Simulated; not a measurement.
# 63SiO₂–37Na₂O (mol %) glass: pair distribution functions

A 63SiO₂–37Na₂O (mol %) glass at 2.61 g/cm³. The cell comes from a melt at 4000 K, run with the pair potential of Pedone and co-workers (2006) and cooled to 300 K at 10 K/ps. After that cell and atoms were relaxed with r²SCAN. g(r) compares the number of pairs at each distance with that of a uniform spread of atoms, here smoothed by 0.09 Å.

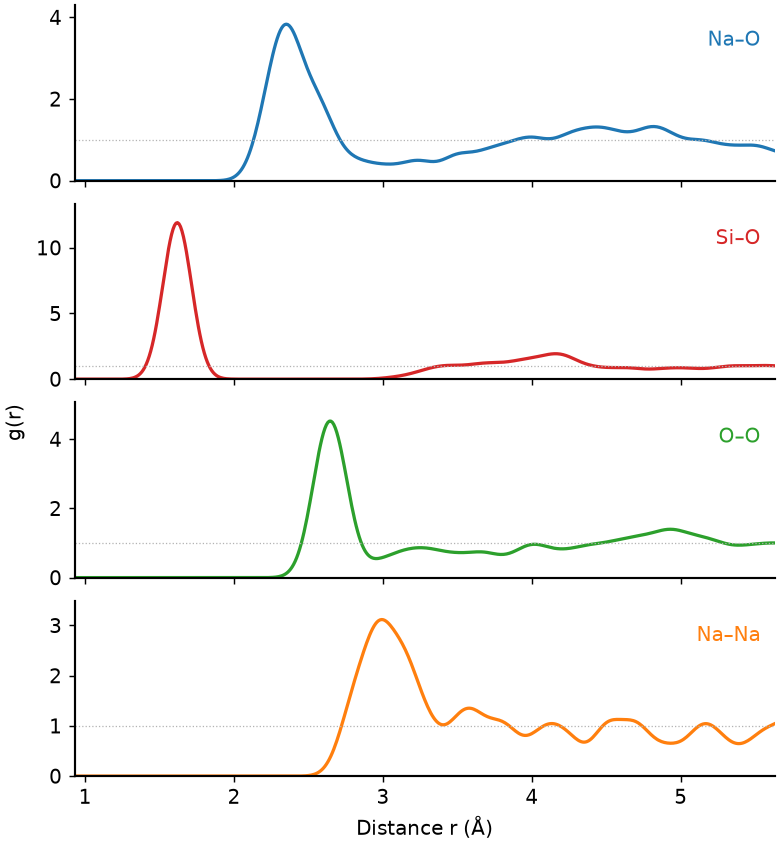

g(r) of Na–O peaks at 2.4 Å. Counted to 3.1 Å, a Na atom has 5.6 O neighbours on average, and 0.1 Å less or more makes that 5.4 or 5.8. The Si–O bonds average 1.63 Å, with a spread of 0.03 Å, and no Si–O pair lies between 1.73 and 3.04 Å, so neighbours can be counted without a choice of cutoff: every Si atom has four. Beyond 5.6 Å, half the width of the box, the cell's own copies would show.

Values given without a source come from calculations.

Cost of the run (cell relaxation, r2SCAN, Na14Si12O31, 114 atoms, k-mesh 1×1×1, cutoff 500 eV): 15 min of wall time on 4 threads of Intel Xeon Platinum 8488C (Sapphire Rapids), shared host.
